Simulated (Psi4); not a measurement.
**Single-point calculation of AlPH₆**

- system: AlPH₆ (Al(PH3)H3)
- method: DLPNO-CCSD/6-311G, RHF, ZORA (Psi4 1.11)

The geometry comes from this level: GFN2-xTB.

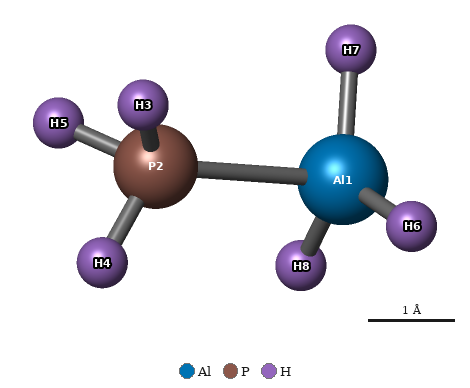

**Figure 1.** The input geometry (ball-and-stick view, seen at a tilt; atoms are numbered from 1 in the order of the input). Sticks mark near contacts.

The input (alh6p.inp)
```
memory 1600 mb

molecule system {
  0 1
  Al    -0.004720     0.010610    -1.471770
  P     -0.004240    -0.001220     1.038800
  H      0.670990     0.952590     1.777140
  H      0.509580    -1.071000     1.747700
  H     -1.162200     0.080150     1.789520
  H      1.557000    -0.010290    -1.624410
  H     -0.766580     1.371240    -1.623740
  H     -0.799830    -1.332080    -1.633240
  units angstrom
  symmetry c1
}

set {
  basis 6-311G
  reference rhf
  scf_type df
  freeze_core true
  pno_convergence normal
  qc_module ccenergy
  level_shift 0.5
  diis_max_vecs 3
  maxiter 60
  relativistic zora
}

e = energy('dlpno-ccsd')
```

Machine: 1 thread of Intel Xeon (Granite Rapids), 64 GiB of memory available, shared host.

Launch command:
```bash
psi4 -n 1 alh6p.inp alh6p.out
```

What the program printed
```
Psi4 1.11 release

Relativistic analytic gradients are not implemented yet, re-routing to finite differences.

   => Loading Basis Set <=

    Name: 6-311G
    Role: ORBITAL
    Keyword: BASIS

         ---------------------------------------------------------
                                   SCF
                              RHF Reference
                        1 Threads,   1525 MiB Core
         ---------------------------------------------------------

  ==> Geometry <==

    Molecular point group: c1
    Full point group: C1

    Geometry (in Angstrom), charge = 0, multiplicity = 1:

       Center              X                  Y                   Z               Mass
    ------------   -----------------  -----------------  -----------------  -----------------
         AL          -0.000819332482     0.006875402319    -1.360856447522    26.981538530000
         P           -0.000339332482    -0.004954597681     1.149713552478    30.973761998420
         H            0.674890667518     0.948855402319     1.888053552478     1.007825032230
         H            0.513480667518    -1.074734597681     1.858613552478     1.007825032230
         H           -1.158299332482     0.076415402319     1.900433552478     1.007825032230
         H            1.560900667518    -0.014024597681    -1.513496447522     1.007825032230
         H           -0.762679332482     1.367505402319    -1.512826447522     1.007825032230
         H           -0.795929332482    -1.335814597681    -1.522326447522     1.007825032230

  Running in c1 symmetry.

  Rotational constants: A =      1.46368  B =      0.14744  C =      0.14744 [cm^-1]
  Rotational constants: A =  43880.11362  B =   4420.19576  C =   4420.02861 [MHz]
  Nuclear repulsion =   87.776779275594706

  Charge       = 0
  Multiplicity = 1
  Electrons    = 34
  Nalpha       = 17
  Nbeta        = 17

  ==> Algorithm <==

  SCF Algorithm Type is DF.
  DIIS enabled.
  MOM disabled.
  Fractional occupation disabled.
  Guess Type is SAD.
  Energy threshold   = 1.00e-08
  Density threshold  = 1.00e-08
  Integral threshold = 1.00e-12

  ==> Primary Basis <==

  Basis Set: 6-311G
    Blend: 6-311G
    Number of shells: 40
    Number of basis functions: 60
    Number of Cartesian functions: 60
    Spherical Harmonics?: true
    Max angular momentum: 1

   => Loading Basis Set <=

    Name: (6-311G AUX)
    Role: JKFIT
    Keyword: DF_BASIS_SCF

  ==> Integral Setup <==

  DFHelper Memory: AOs need 0.013 GiB; user supplied 1.118 GiB.
  SCF_SUBTYPE=INCORE selected. In-core MEM_DF algorithm will be used.
  Using in-core AOs.

  ==> MemDFJK: Density-Fitted J/K Matrices <==

    J tasked:                   Yes
    K tasked:                   Yes
    wK tasked:                   No
    Memory [MiB]:              1144
    Algorithm:                 Core
    Schwarz Cutoff:           1E-12
    Mask sparsity (%):       5.2778
    Fitting Condition:        1E-10

   => Auxiliary Basis Set <=

  Basis Set: (6-311G AUX)
    Blend: CC-PVTZ-JKFIT
    Number of shells: 134
    Number of basis functions: 422
    Number of Cartesian functions: 500
    Spherical Harmonics?: true
    Max angular momentum: 4

 OEINTS: Using relativistic (ZORA) kinetic integrals.

        ____  ____  ___  ___
       /_  / / __ \/ _ \/ _ |
        / /_/ /_/ / , _/ __ |
       /___/\____/_/|_/_/ |_|
      ========================

  ==> ZORA Details <==
    Total number of grid points: 1946841
    Total number of batches: 12726
    Using 1 thread(s)

  Minimum eigenvalue in the overlap matrix is 6.7011847513E-03.
  Reciprocal condition number of the overlap matrix is 1.2651497642E-03.
    Using symmetric orthogonalization.

  ==> Pre-Iterations <==

  SCF Guess: Superposition of Atomic Densities via on-the-fly atomic UHF (no occupation information).

   -------------------------
    Irrep   Nso     Nmo
   -------------------------
     A         60      60
   -------------------------
    Total      60      60
   -------------------------

  ==> Iterations <==

                           Total Energy        Delta E     RMS |[F,P]|

   @DF-RHF iter SAD:  -587.43577316087942   -5.87436e+02   0.00000e+00
   @DF-RHF iter   1:  -587.90544989221621   -4.69677e-01   5.11982e-03 DIIS/ADIIS
   @DF-RHF iter   2:  -587.95565510399058   -5.02052e-02   1.33026e-03 DIIS/ADIIS
   @DF-RHF iter   3:  -587.95842449841211   -2.76939e-03   2.96051e-04 DIIS/ADIIS
   @DF-RHF iter   4:  -587.95888705095877   -4.62553e-04   5.15111e-05 DIIS
   @DF-RHF iter   5:  -587.95890324067454   -1.61897e-05   1.08660e-05 DIIS
   @DF-RHF iter   6:  -587.95890387029215   -6.29618e-07   2.56141e-06 DIIS
   @DF-RHF iter   7:  -587.95890389179363   -2.15015e-08   6.77283e-07 DIIS
   @DF-RHF iter   8:  -587.95890389352473   -1.73111e-09   1.71737e-07 DIIS
   @DF-RHF iter   9:  -587.95890389371334   -1.88606e-10   5.16415e-08 DIIS
   @DF-RHF iter  10:  -587.95890389372983   -1.64846e-11   1.40676e-08 DIIS
   @DF-RHF iter  11:  -587.95890389373153   -1.70530e-12   3.97470e-09 DIIS
  Energy and wave function converged.

  ==> Post-Iterations <==

    Orbital Energies [Eh]
    ---------------------

    Doubly Occupied:

       1A    -80.436926     2A    -58.681946     3A     -7.593329
       4A     -5.448533     5A     -5.448529     6A     -5.448210
       7A     -4.881687     8A     -3.176539     9A     -3.176047
      10A     -3.176034    11A     -0.939743    12A     -0.588530
      13A     -0.576476    14A     -0.576357    15A     -0.439293
      16A     -0.404130    17A     -0.403793

    Virtual:

      18A      0.076631    19A      0.121172    20A      0.121557
      21A      0.128375    22A      0.128995    23A      0.153214
      24A      0.176291    25A      0.223863    26A      0.233863
      27A      0.234056    28A      0.255643    29A      0.255654
      30A      0.287518    31A      0.375155    32A      0.481045
      33A      0.481422    34A      0.556709    35A      0.557929
      36A      0.558642    37A      0.627595    38A      0.779968
      39A      0.889315    40A      0.889710    41A      0.895714
      42A      1.705064    43A      1.705312    44A      1.774767
      45A      2.539158    46A      2.638471    47A      2.638592
      48A      2.751722    49A      2.752644    50A      2.778859
      51A      4.642855    52A      7.262391    53A      8.692212
      54A      8.692626    55A      8.702624    56A     14.644964
      57A     14.645074    58A     14.698739    59A    120.897924
      60A    162.541934

    Final Occupation by Irrep:
              A
    DOCC [    17 ]
    NA   [    17 ]
    NB   [    17 ]

  @DF-RHF Final Energy:  -587.95890389373153

   => Energetics <=

    Nuclear Repulsion Energy =             87.7767792755947056
    One-Electron Energy =                -988.6791657981057142
    Two-Electron Energy =                 312.9434826287794635
    Total Energy =                       -587.9589038937315308

Computation Completed

Properties will be evaluated at   0.000000,   0.000000,   0.000000 [a0]

Properties computed using the SCF density matrix

 Multipole Moments:

 ------------------------------------------------------------------------------------
     Multipole            Electronic (a.u.)      Nuclear  (a.u.)        Total (a.u.)
 ------------------------------------------------------------------------------------

 L = 1.  Multiply by 2.5417464519 to convert [e a0] to [Debye]
 Dipole X            :         -0.0320514            0.0314123           -0.0006390
 Dipole Y            :          0.0259772           -0.0316271           -0.0056499
 Dipole Z            :          0.3881690            1.2340304            1.6221994
 Magnitude           :                                                    1.6222094

 ------------------------------------------------------------------------------------

	total time  =          7 seconds =       0.12 minutes

  //>>>>>>>>>>>>>>>>>>>>>>>>>>>>>>>>>>>//
  //             DLPNO-CCSD            //
  //<<<<<<<<<<<<<<<<<<<<<<<<<<<<<<<<<<<//

   => Loading Basis Set <=

    Name: (6-311G AUX)
    Role: RIFIT
    Keyword: DF_BASIS_CC

   --------------------------------------------
                    DLPNO-CCSD
   --------------------------------------------

  DLPNO convergence set to NORMAL.

  Detailed DLPNO thresholds and cutoffs:
    T_CUT_PNO        = 3.3300e-07
    T_DIAG_SCALE     = 3.0000e-02
    T_CORE_SCALE     = 1.0000e-02
    T_CUT_TRACE      = 9.9000e-01
    T_CUT_ENERGY     = 9.9000e-01
    T_CUT_PAIRS      = 1.0000e-04
    T_CUT_PAIRS_MP2  = 1.0000e-06
    T_CUT_PRE        = 1.0000e-06
    T_CUT_DO_PRE     = 3.0000e-02
    T_CUT_MKN        = 1.0000e-03
    T_CUT_PNO_MP2    = 3.3300e-09
    T_CUT_TRACE_MP2  = 9.9900e-01
    T_CUT_ENERGY_MP2 = 9.9700e-01
    T_CUT_DO         = 1.0000e-02
    T_CUT_DO_IJ      = 1.0000e-05
    T_CUT_DO_UV      = 1.0000e-05
    T_CUT_CLMO       = 1.0000e-04
    T_CUT_CPAO       = 1.0000e-04
    S_CUT            = 1.0000e-08
    F_CUT            = 1.0000e-05
    INTS_TOL (AO)    = 1.0000e-10
    MIN_PNOS         =      5

  ==> Basis Set Information <==

   ----------------------------------------------
      NBF   NFRZC   NACT   NDOCC   NVIR   NAUX
   ----------------------------------------------
       60     10      7      17      43    424
   ----------------------------------------------

  ==> Boys Localizer <==

    Convergence =   1.000E-12
    Maxiter     =        1000

    Iteration                   Metric       Residual
    @Boys    0   4.4503059159339685E+01              -
    @Boys    1   7.5140934437524265E+01   6.884443E-01
    @Boys    2   7.9757686692891951E+01   6.144124E-02
    @Boys    3   7.9810412417350676E+01   6.610739E-04
    @Boys    4   7.9810478041045940E+01   8.222448E-07
    @Boys    5   7.9810478359454308E+01   3.989556E-09
    @Boys    6   7.9810478364086407E+01   5.803873E-11
    @Boys    7   7.9810478364119135E+01   4.100664E-13

    Boys Localizer converged.

  ==> Crude Prescreening (Determines Semicanonical-MP2 Pairs) <==

    T_CUT_MKN set to 1.000e-01
    T_CUT_DO  set to 2.000e-02

  ==> Forming Local MO Domains <==

    Auxiliary BFs per Local MO:
      Average =  147 AUX BFs (1 atoms)
      Min     =  122 AUX BFs (1 atoms)
      Max     =  152 AUX BFs (2 atoms)

    Projected AOs per Local MO:
      Average =   53 PAOs (5 atoms)
      Min     =   51 PAOs (5 atoms)
      Max     =   60 PAOs (8 atoms)

    Local MOs per Local MO:
      Average =    7 LMOs
      Min     =    7 LMOs
      Max     =    7 LMOs

    Screened 0 of 49 LMO pairs (0.00 %)
             0 pairs met overlap criteria
             7 pairs met energy criteria

    Screened LMO pair energy =  0.000000000000

  ==> Merging LMO Domains into LMO Pair Domains <==

    Auxiliary BFs per Local MO pair:
      Average =  229 AUX BFs (3 atoms)
      Min     =  122 AUX BFs (1 atoms)
      Max     =  304 AUX BFs (4 atoms)

    Local MOs per Local MO pair:
      Average =    7 LMOs
      Min     =    7 LMOs
      Max     =    7 LMOs

    Projected AOs per Local MO pair:
      Average =   57 PAOs (7 atoms)
      Min     =   51 PAOs (5 atoms)
      Max     =   60 PAOs (8 atoms)

  ==> Transforming 3-Index Integrals to LMO/PAO basis <==

  ==> Initial semi-canonical MP2 prescreening of pairs <==

  ==> Semi-Canonical MP2 Pair Prescreening <==

    Eliminated Pairs (SC-LMP2)         = 0
    Surviving Pairs                    = 49
    Surviving Pairs / Non-dipole Pairs = (100.00 %)
    Eliminated Pair dE                 = 0.000000000000

  ==> Refined Prescreening (Determines Strong and Weak Pairs) <==

    T_CUT_MKN reset to 1.000e-03
    T_CUT_DO  reset to 1.000e-02

  ==> Forming Local MO Domains <==

    Auxiliary BFs per Local MO:
      Average =  298 AUX BFs (5 atoms)
      Min     =  212 AUX BFs (4 atoms)
      Max     =  424 AUX BFs (8 atoms)

    Projected AOs per Local MO:
      Average =   55 PAOs (6 atoms)
      Min     =   54 PAOs (6 atoms)
      Max     =   60 PAOs (8 atoms)

    Local MOs per Local MO:
      Average =    7 LMOs
      Min     =    7 LMOs
      Max     =    7 LMOs

  ==> Merging LMO Domains into LMO Pair Domains <==

    Auxiliary BFs per Local MO pair:
      Average =  371 AUX BFs (6 atoms)
      Min     =  212 AUX BFs (4 atoms)
      Max     =  424 AUX BFs (8 atoms)

    Local MOs per Local MO pair:
      Average =    7 LMOs
      Min     =    7 LMOs
      Max     =    7 LMOs

    Projected AOs per Local MO pair:
      Average =   58 PAOs (7 atoms)
      Min     =   54 PAOs (6 atoms)
      Max     =   60 PAOs (8 atoms)

    Coefficient sparsity in AO -> LMO transform:   0.00 %
    Coefficient sparsity in AO -> PAO transform:   0.00 %
    Coefficient sparsity in combined transforms:   0.00 %

    Storing transformed LMO/LMO, LMO/PAO, and PAO/PAO integrals in sparse format.
    Required memory: 0.013 GiB (0.00 % reduction from dense format)

  ==> Transforming 3-Index Integrals to LMO/PAO basis <==

  ==> Determining Strong and Weak Pairs (Refined Prescreening Step) <==

  ==> Forming Pair Natural Orbitals (for LMP2) <==

    Natural Orbitals per Local MO pair:
      Avg:  29 NOs
      Min:  26 NOs
      Max:  42 NOs

      Avg Occ Number Tol: 3.792e-09
      Min Occ Number Tol: 1.090e-10
      Max Occ Number Tol: 6.683e-09

      Avg Trace Sum: 0.999953
      Min Trace Sum: 0.999852
      Max Trace Sum: 1.000000

      Avg Energy Ratio: 0.999656
      Min Energy Ratio: 0.999002
      Max Energy Ratio: 1.000000

    PNO truncation energy = -0.000003276064

  ==> PNO-LMP2 Memory Estimate <==

    (q | i a) [AUX, LMO, PAO]  :    0.001 [GB]
    X^{PNO}_{u_{ij} a_{ij}}    :    0.001 [GB]
    (i a_{ij} | j b_{ij})      :    0.000 [GB]
    T_{ij}^{a_{ij} b_{ij}}     :    0.000 [GB]
    U_{ij}^{a_{ij} b_{ij}}     :    0.000 [GB]
    PNO overlaps               :    0.002 [GB]
    Total Memory Required      :    0.005 [GB]
    Total Memory Given         :    1.600 [GB]

  ==> Iterative Local MP2 with Pair Natural Orbitals (PNOs) <==

    E_CONVERGENCE = 1.00e-08
    R_CONVERGENCE = 1.00e-08

                         Corr. Energy    Delta E     Max R     Time (s)
  @PNO-LMP2 iter   1:  -0.116817013964 -1.168e-01  4.398e-04        0
  @PNO-LMP2 iter   2:  -0.117864579100 -1.048e-03  9.703e-05        0
  @PNO-LMP2 iter   3:  -0.117927246490 -6.267e-05  1.606e-05        0
  @PNO-LMP2 iter   4:  -0.117928436870 -1.190e-06  1.728e-06        0
  @PNO-LMP2 iter   5:  -0.117930744658 -2.308e-06  3.351e-07        0
  @PNO-LMP2 iter   6:  -0.117930863181 -1.185e-07  4.347e-08        0
  @PNO-LMP2 iter   7:  -0.117930934082 -7.090e-08  1.079e-08        0
  @PNO-LMP2 iter   8:  -0.117930938222 -4.139e-09  2.151e-09        0

  ==> Final Strong and Weak Pairs <==

    Weak Pairs                      = 12
    Strong Pairs                    = 37
    Strong Pairs / Total Pairs      = (75.51 %)

  Total DLPNO-MP2 Correlation Energy:  -0.117934214285
    MP2 Correlation Energy:            -0.117930938222
    Semicanonical MP2 Correction:       0.000000000000
    Dipole Correction:                  0.000000000000
    PNO Truncation Correction:         -0.000003276064

  @Total DLPNO-MP2 Energy: -588.076838108017

   * WARNING: This answer will likely vary from one obtained by a energy('dlpno-mp2') call
                due to lack of a semi-canonical MP2 prescreening step in DLPNO-MP2, as well
                as slightly tighter cutoffs utilized to increase accuracy in the context of CC!!!

    Auxiliary BFs per Local MO:
      Average =  298 AUX BFs (5 atoms)
      Min     =  212 AUX BFs (4 atoms)
      Max     =  424 AUX BFs (8 atoms)

    Projected AOs per Local MO:
      Average =   55 PAOs (6 atoms)
      Min     =   54 PAOs (6 atoms)
      Max     =   60 PAOs (8 atoms)

    Local MOs per Local MO:
      Average =    7 LMOs
      Min     =    7 LMOs
      Max     =    7 LMOs

  ==> Merging LMO Domains into LMO Pair Domains <==

    Auxiliary BFs per Local MO pair:
      Average =  371 AUX BFs (6 atoms)
      Min     =  212 AUX BFs (4 atoms)
      Max     =  424 AUX BFs (8 atoms)

    Local MOs per Local MO pair:
      Average =    7 LMOs
      Min     =    7 LMOs
      Max     =    7 LMOs

    Projected AOs per Local MO pair:
      Average =   58 PAOs (7 atoms)
      Min     =   54 PAOs (6 atoms)
      Max     =   60 PAOs (8 atoms)

  ==> Forming Pair Natural Orbitals (for LCCSD) <==

    Natural Orbitals per Local MO pair:
      Avg:  16 NOs
      Min:  13 NOs
      Max:  35 NOs

      Avg Occ Number Tol: 2.712e-07
      Min Occ Number Tol: 1.039e-08
      Max Occ Number Tol: 5.843e-07

      Avg Trace Sum: 0.998447
      Min Trace Sum: 0.996549
      Max Trace Sum: 0.999997

      Avg Energy Ratio: 0.994575
      Min Energy Ratio: 0.990570
      Max Energy Ratio: 0.999977

    LMP2 Weak Pair energy = -0.001037808353
    PNO truncation energy = -0.000148853066

  ==> Transforming 3-Index Integrals to LMO/LMO basis <==

  ==> Transforming 3-Index Integrals to PAO/PAO basis <==

    * PAO/PAO Integral Memory After Screening: 0.006 [GiB]

  ==> DLPNO-CCSD Memory Requirements <==

    *** Common Quantities ***
    (q | i j) [AUX, LMO]          :    0.000 [GB]
    (q | i a) [AUX, LMO, PAO]     :    0.001 [GB]
    (q | a b) [AUX, PAO]          :    0.006 [GB]
    (k_{ij}, l_{ij})-like         :    0.000 [GB]
    (k_{ij}, c_{ij})-like         :    0.000 [GB]
    (a_{ij}, b_{ij})-like         :    0.001 [GB]
    (a_{ij}, c_{kj})-like         :    0.001 [GB]
    (i a_{ij} | b_{ij}, c_{ij})   :    0.002 [GB]
    (Q_{ij} | k_{ij} i)           :    0.001 [GB]
    (Q_{ij} | a_{ij} i)           :    0.004 [GB]
    (Q_{ij} | m_{ij} a_{ij})      :    0.008 [GB]
    (Q_{ij} | a_{ij} b_{ij})      :    0.023 [GB]

    *** Maximum ERI buffer space of 0.014 [GB] per pair, over 1 threads...

    Buffer Space for ERIs         :    0.014 [GB]
    Total Memory Required (ERIs)  :    0.062 [GB]

    *** Quantities for LCCSD Iterations ***
    PNO overlaps                  :    0.002 [GB]

    *** Maximum CCSD buffer space of 0.010 [GB] per pair, over 1 threads...

    Buffer Space for Iterations   :    0.010 [GB]
    Total Memory Required (LCCSD) :    0.060 [GB]

    Total Memory Given            :    1.600 [GB]

    Using high memory PNO overlap algorithm...

    Storing (Q_{ij}|m_{ij} a_{ij}) integrals in RAM...

    Storing (Q_{ij}|a_{ij} b_{ij}) integrals in RAM...

    Computing integrals in the PNO basis from PAO integrals...

    Integral Computation Complete!!! Time Elapsed:    1 seconds

  ==> Local CCSD <==

    E_CONVERGENCE = 1.00e-06
    R_CONVERGENCE = 1.00e-06

                      Corr. Energy    Delta E     Max R1     Max R2     Time (s)
  @LCCSD iter   1:  -0.141779382640 -1.418e-01  2.399e-03  2.088e-03        0
  @LCCSD iter   2:  -0.153281703722 -1.150e-02  9.184e-04  7.457e-04        0
  @LCCSD iter   3:  -0.154726530040 -1.445e-03  2.190e-04  1.157e-04        0
  @LCCSD iter   4:  -0.154945510369 -2.190e-04  6.533e-05  3.000e-05        0
  @LCCSD iter   5:  -0.154984201358 -3.869e-05  2.517e-05  9.886e-06        1
  @LCCSD iter   6:  -0.154991206423 -7.005e-06  6.364e-06  3.510e-06        0
  @LCCSD iter   7:  -0.154987577630  3.629e-06  2.641e-06  1.348e-06        0
  @LCCSD iter   8:  -0.154984348735  3.229e-06  9.245e-07  5.270e-07        0
  @LCCSD iter   9:  -0.154982712698  1.636e-06  4.064e-07  1.868e-07        0
  @LCCSD iter  10:  -0.154982215347  4.974e-07  1.533e-07  7.316e-08        0

  T1 Diagnostic: 0.01035826

  Total DLPNO-CCSD Correlation Energy:  -0.155131068414
    CCSD Correlation Energy:            -0.153948995572
    Weak Pair Contribution:             -0.001033219775
    Semicanonical MP2 Correction:        0.000000000000
    Dipole Pair Correction:              0.000000000000
    PNO Truncation Correction:          -0.000148853066

  @Total DLPNO-CCSD Energy: -588.114034962145
    *** Wow, that was fast! A thousand hallelujahs!!!

	total time  =          2 seconds =       0.03 minutes

    Psi4 run time: 0:00:08.82
```

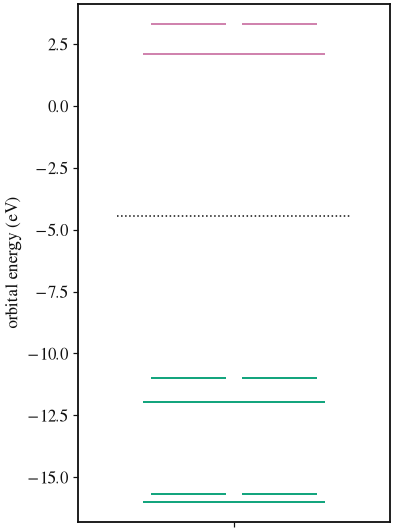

**Figure 2.** Orbital energies near the frontier (SCF reference); the dotted line parts filled from empty levels, and levels within 0.02 eV of each other stand side by side. Highest filled −10.99 eV, lowest empty 2.09 eV, 13.08 eV apart.

Results in brief

- outcome: converged
- total energy: −588.114035 hartree
- SCF energy: −587.958904 hartree
- MP2 energy: −588.076838 hartree
- CCSD energy: −588.114035 hartree
- correlation energy: −0.155131 hartree
- basis functions: 60
- T1 diagnostic: 0.010
- HOMO of the SCF reference: −10.99 eV
- LUMO of the SCF reference: 2.09 eV
- wall time: 9.6 s
- peak memory: 0.46 GiB

Settings chosen away from the usual ones: qc_module set to ccenergy; level_shift set to 0.5; diis_max_vecs set to 3.
